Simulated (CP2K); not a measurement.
# [NH4]+ (ammonium) at B3LYP/6-31G(d) (spherical functions)

Aim: the vertical singlet–triplet gap of [NH4]+ (ammonium) at B3LYP/6-31G* (spherical functions), from 2 runs. 

The calculation is run with CP2K 2026.2.

3 further runs of the same task are left out: 1 that didn't finish, 2 set aside as unsound or not needed.

## 1. The system as given

The species is [NH4]+ (5 atoms), meant as a singlet with charge +1. SMILES: `[NH4+]`. The coordinates come from a PBE0-D4/def2-TZVP relaxation.

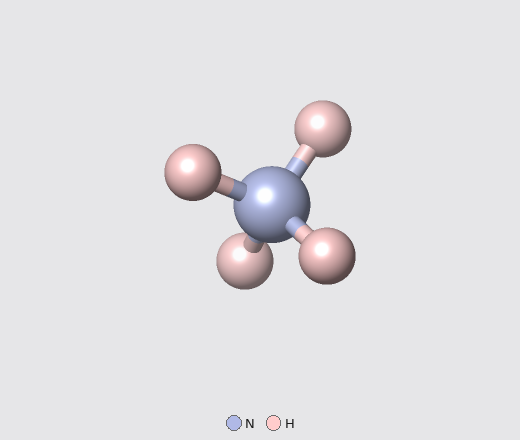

Viewed from a chosen angle; nitrogen light blue, hydrogen pink.

## 2. The energy at B3LYP/6-31G(d) (spherical functions)

File molecule.inp:

```
&GLOBAL
   PROJECT_NAME molecule
   RUN_TYPE ENERGY
   PRINT_LEVEL MEDIUM
&END GLOBAL

&FORCE_EVAL
   METHOD QS
   &DFT
      BASIS_SET_FILE_NAME ./6_31gs.basis
      POTENTIAL_FILE_NAME POTENTIAL
      CHARGE 1
      MULTIPLICITY 1
      &QS
         METHOD GAPW
         EPS_DEFAULT 1.0E-10
      &END QS
      &MGRID
         CUTOFF 280
         REL_CUTOFF 50
         NGRIDS 4
      &END MGRID
      &POISSON
         PERIODIC NONE
         POISSON_SOLVER MULTIPOLE
      &END POISSON
      ! self-consistent field
      &SCF
         SCF_GUESS ATOMIC
         EPS_SCF 1.0E-07
         MAX_SCF 80
         ADDED_MOS 10
         &DIAGONALIZATION
            ALGORITHM STANDARD
         &END DIAGONALIZATION
         &MIXING
            METHOD DIRECT_P_MIXING
            ALPHA 0.4
         &END MIXING
      &END SCF
      ! exchange and correlation
      &XC
         &XC_FUNCTIONAL
            &HYB_GGA_XC_B3LYP
            &END HYB_GGA_XC_B3LYP
         &END XC_FUNCTIONAL
         &HF
            FRACTION 0.2
            &SCREENING
               EPS_SCHWARZ 1.0E-10
               SCREEN_ON_INITIAL_P F
            &END SCREENING
            &INTERACTION_POTENTIAL
               POTENTIAL_TYPE COULOMB
            &END INTERACTION_POTENTIAL
            &MEMORY
               MAX_MEMORY 1050
            &END MEMORY
         &END HF
      &END XC
      &PRINT
         &MOMENTS
            PERIODIC F
            REFERENCE COM
            MAX_MOMENT 1
         &END MOMENTS
         &MO ON
            ENERGIES T
            OCCUPATION_NUMBERS T
            NDIGITS 6
            &EACH
               QS_SCF 0
            &END EACH
            ADD_LAST NUMERIC
         &END MO
         &LOWDIN ON
         &END LOWDIN
         &HIRSHFELD OFF
         &END HIRSHFELD
      &END PRINT
   &END DFT
   &SUBSYS
      ! vacuum box
      &CELL
         ABC [angstrom] 8.5 8.5 8.6
         PERIODIC NONE
      &END CELL
      &COORD
         N      0.000010     0.000010     0.000000
         H      0.453330    -0.447860     0.801010
         H     -0.972430     0.216180     0.235210
         H      0.023940    -0.633460    -0.803650
         H      0.495160     0.865130    -0.232580
      &END COORD
      &TOPOLOGY
         &CENTER_COORDINATES
         &END CENTER_COORDINATES
      &END TOPOLOGY
      &KIND N
         BASIS_SET 6-31Gs
         POTENTIAL ALL
         LEBEDEV_GRID 194
         RADIAL_GRID 100
      &END KIND
      &KIND H
         BASIS_SET 6-31Gs
         POTENTIAL ALL
         LEBEDEV_GRID 194
         RADIAL_GRID 100
      &END KIND
   &END SUBSYS
&END FORCE_EVAL
```

Launch:

```bash
OMP_NUM_THREADS=1 cp2k.psmp -i molecule.inp -o molecule.out
```

Standard output:

```text
CP2K| version string:                                       CP2K version 2026.2
[...]
 GLOBAL| Method name                                                        CP2K
[...]
 GLOBAL| Run type                                                         ENERGY
[...]
 DFT| Spin restricted Kohn-Sham (RKS) calculation                            RKS
 DFT| Multiplicity                                                             1
[...]
 DFT| Charge                                                                   1
[...]
 FUNCTIONAL| HYB_GGA_XC_B3LYP:
[...]
 QS| Method:                                                                GAPW
[...]
 QS| Density cutoff [a.u.]:                                                140.0
[...]
 QS| Relative density cutoff [a.u.]:                                        25.0
[...]
                             - Atoms:                                          5
[...]
                             - Spherical basis functions:                     22
[...]
 Number of electrons:                                                         10
[...]
     1 P_Mix/Diag. 0.40E+00    1.1     0.61696772       -53.7610414947 -5.38E+01
[...]
    11 DIIS/Diag.  0.41E-08    0.8     6.5568E-10       -56.8919769873 -1.49E-12
  *** SCF run converged in    11 steps ***
[...]
  Overlap energy of the core charge distribution:               0.00000054574302
  Self energy of the core charge distribution:                -53.44147257866216
  Core Hamiltonian energy:                                     -5.45197806406747
  Hartree energy:                                              18.68117721394665
  Exchange-correlation energy:                                 -3.05343930401244
  Hartree-Fock Exchange energy:                                -1.55265097483384
[...]
                     Mulliken Population Analysis
 #  Atom  Element  Kind  Atomic population                           Net charge
       1     N        1          7.857356                             -0.857356
       2     H        2          0.535649                              0.464351
       3     H        2          0.535671                              0.464329
       4     H        2          0.535657                              0.464343
       5     H        2          0.535667                              0.464333
 # Total charge                             10.000000                  1.000000
[...]
  Dipole moment [Debye]
    X= -0.3111911E-03 Y=  0.2552659E-03 Z=  0.5474166E-05  Total=      0.0004025
 ENERGY| Total FORCE_EVAL ( QS ) energy [hartree]            -56.891976987330374
[...]
```

Wall time 9.9 s (1 thread of Arm Neoverse V1, shared host); peak memory 0.42 GiB.

## 3. The triplet at the same level

File gas.inp:

```
&GLOBAL
  PROJECT_NAME gas
  RUN_TYPE ENERGY
  PRINT_LEVEL MEDIUM
&END GLOBAL

&FORCE_EVAL
  METHOD Quickstep
  &DFT
    BASIS_SET_FILE_NAME ./6_31gs.basis
    POTENTIAL_FILE_NAME POTENTIAL
    CHARGE 1
    MULTIPLICITY 3
    UKS T
    &QS
      METHOD GAPW
      EPS_DEFAULT 1.0E-10
    &END QS
    &MGRID
      CUTOFF 280
      REL_CUTOFF 50
      NGRIDS 4
    &END MGRID
    &POISSON
      PERIODIC NONE
      POISSON_SOLVER MULTIPOLE
    &END POISSON
    &SCF
      SCF_GUESS ATOMIC
      EPS_SCF 1.0E-06
      MAX_SCF 50
      &OT
        MINIMIZER DIIS
        PRECONDITIONER FULL_ALL
      &END OT
      &OUTER_SCF
        EPS_SCF 1.0E-06
        MAX_SCF 8
      &END OUTER_SCF
    &END SCF
    &XC
      &XC_FUNCTIONAL
        &HYB_GGA_XC_B3LYP
        &END HYB_GGA_XC_B3LYP
      &END XC_FUNCTIONAL
      &HF
        FRACTION 0.2
        &SCREENING
          EPS_SCHWARZ 1.0E-10
        &END SCREENING
        &MEMORY
          MAX_MEMORY 1050
        &END MEMORY
      &END HF
    &END XC
    &PRINT
      &MOMENTS
        PERIODIC F
        REFERENCE COM
        MAX_MOMENT 1
      &END MOMENTS
      &MO_CUBES
        NLUMO 1
        NHOMO -1
        WRITE_CUBE F
      &END MO_CUBES
      &LOWDIN ON
      &END LOWDIN
      &HIRSHFELD OFF
      &END HIRSHFELD
      &MO_MOLDEN ON
        NDIGITS 8
        NLUMO 1
      &END MO_MOLDEN
    &END PRINT
  &END DFT
  &SUBSYS
    &CELL
      ABC 8.5 8.5 8.6
      PERIODIC NONE
    &END CELL
    &COORD
      N      4.488645     4.134175     4.301320
      H      4.941965     3.686305     5.102330
      H      3.516205     4.350345     4.536530
      H      4.512575     3.500705     3.497670
      H      4.983795     4.999295     4.068740
    &END COORD
    &KIND N
      BASIS_SET 6-31Gs
      POTENTIAL ALL
      LEBEDEV_GRID 194
      RADIAL_GRID 100
    &END KIND
    &KIND H
      BASIS_SET 6-31Gs
      POTENTIAL ALL
      LEBEDEV_GRID 194
      RADIAL_GRID 100
    &END KIND
  &END SUBSYS
&END FORCE_EVAL
```

Launch:

```bash
OMP_NUM_THREADS=1 cp2k.psmp -i gas.inp -o gas.out
```

Standard output:

```text
CP2K| version string:                                       CP2K version 2026.2
[...]
 GLOBAL| Method name                                                        CP2K
[...]
 GLOBAL| Run type                                                         ENERGY
[...]
 DFT| Spin unrestricted (spin-polarized) Kohn-Sham calculation               UKS
 DFT| Multiplicity                                                             3
[...]
 DFT| Charge                                                                   1
[...]
 FUNCTIONAL| HYB_GGA_XC_B3LYP:
[...]
 QS| Method:                                                                GAPW
[...]
 QS| Density cutoff [a.u.]:                                                140.0
[...]
 QS| Relative density cutoff [a.u.]:                                        25.0
[...]
                             - Atoms:                                          5
[...]
                             - Spherical basis functions:                     22
[...]
 Number of electrons:                                                          6
[...]
     1 OT DIIS     0.15E+00    1.7     0.22008440       -54.0228400613 -5.40E+01
[...]
     9 OT DIIS     0.15E+00    1.5     0.00000079       -56.3509035702 -7.80E-11
  *** SCF run converged in     9 steps ***
[...]
  Overlap energy of the core charge distribution:               0.00000054574302
  Self energy of the core charge distribution:                -53.44147257866216
  Core Hamiltonian energy:                                     -5.33884048824414
  Hartree energy:                                              19.05334270187725
  Exchange-correlation energy:                                 -2.98436973661001
  Hartree-Fock Exchange energy:                                -1.53406867315527
[...]
                     Mulliken Population Analysis
 #  Atom  Element  Kind  Atomic population (alpha,beta) Net charge  Spin moment
       1     N        1         3.879036     3.325965    -0.205002     0.553071
       2     H        2         0.399393     0.218232     0.382375     0.181161
       3     H        2         0.399742     0.218409     0.381849     0.181333
       4     H        2         0.922271     0.018970     0.058758     0.903301
       5     H        2         0.399558     0.218423     0.382019     0.181134
 # Total charge and spin        6.000000     4.000000     1.000000     2.000000
[...]
  Dipole moment [Debye]
    X= -0.3286548E-01 Y=  0.8740729E+00 Z=  0.1110292E+01  Total=      1.4134466
[...]
 HOMO - LUMO gap [eV] :    3.637894
 ENERGY| Total FORCE_EVAL ( QS ) energy [hartree]            -56.350903570201247
[...]
```

It took 90 s on 1 thread of Arm Neoverse V1, shared host; peak memory 0.5 GiB.

## 4. Summary of results

Level: B3LYP/6-31G* (spherical functions).

```
                                        quantity         value
                           singlet: total energy  -56.89198 Eh
                            singlet: HOMO energy     -22.57 eV
                            singlet: LUMO energy      -5.69 eV
                          singlet: HOMO–LUMO gap      16.89 eV
                           triplet: total energy  -56.35090 Eh
     triplet: HOMO energy (highest over α and β)      -9.24 eV
                                   triplet: ⟨S²⟩         2.002
vertical energy of the triplet above the singlet     14.723 eV
```

At this shape the triplet lies 14.72 eV (340 kcal/mol) above the singlet.
